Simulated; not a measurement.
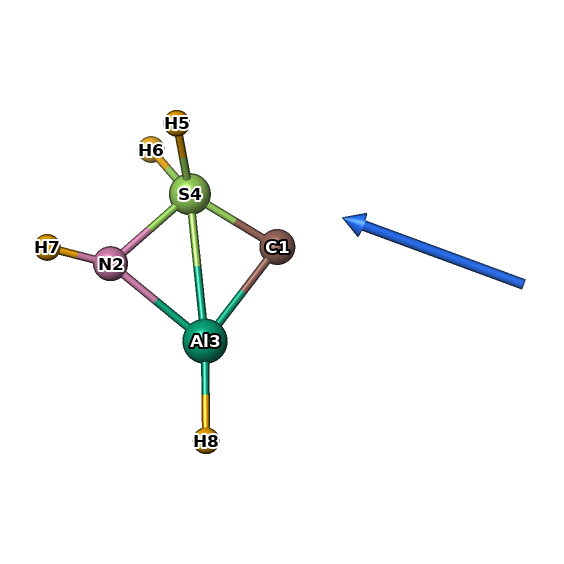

The arrow beside the molecule shows the direction of the dipole moment, from the negative to the positive end (its length means nothing). The geometry was computed by an optimisation with PBE-D4/def2-SVP. No frequency run is at hand to confirm it as a minimum. Properties computed with RKS PBE-D4/def2-SVP.

Estimate the dipole moment.

4.15 D; it points from the side of C1, H8 to the side of H7 (the outermost atoms at the two ends).

The run behind this (8 atoms in its input) took 9.5 s on 2 threads of Intel Xeon 6975P-C. The host was shared, and the program was a development build.
